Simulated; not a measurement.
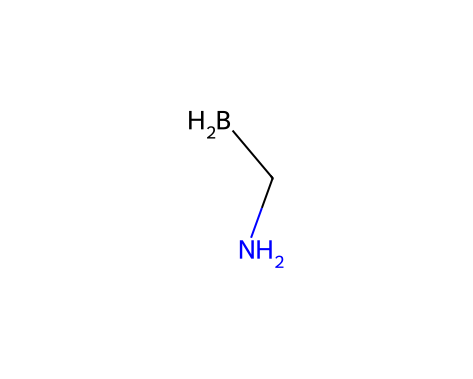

The drawing above gives the connectivity. The geometry was computed by an optimisation with PBE0-D4/def2-TZVP. No frequency run is at hand to confirm it as a minimum.

What does the molecule look like in three dimensions?

It has 9 atoms: 1 carbon, 6 hydrogen, 1 boron and 1 nitrogen (CH₆BN). Its SMILES string is `BCN`. It has no ring. Among its groups: primary amine, B–H bond. The point group is C1. Coordination: 1 B trigonal planar; 1 C tetrahedral; 1 N trigonal pyramidal.

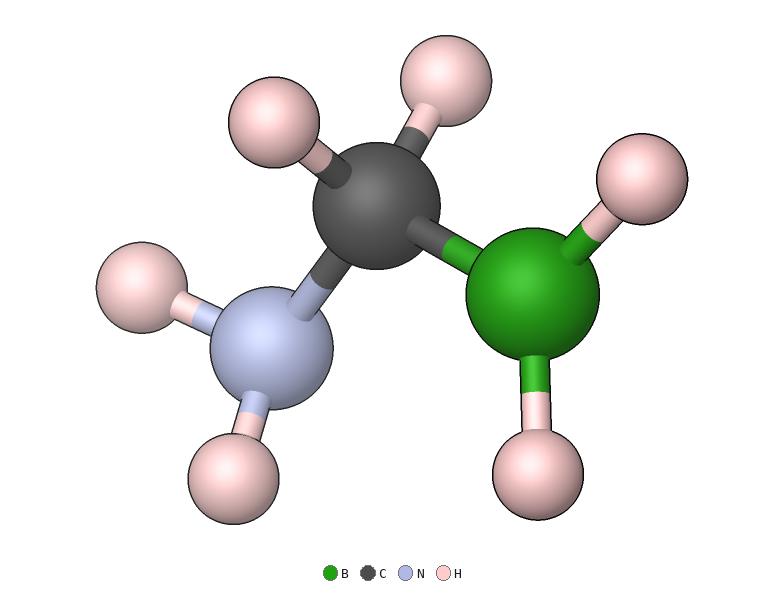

The PBE0-D4/def2-TZVP relaxation behind this (9 atoms in its input) needed 25 s of wall time on 2 threads of Arm Neoverse V1. The host was shared with other jobs. The program was a development build.
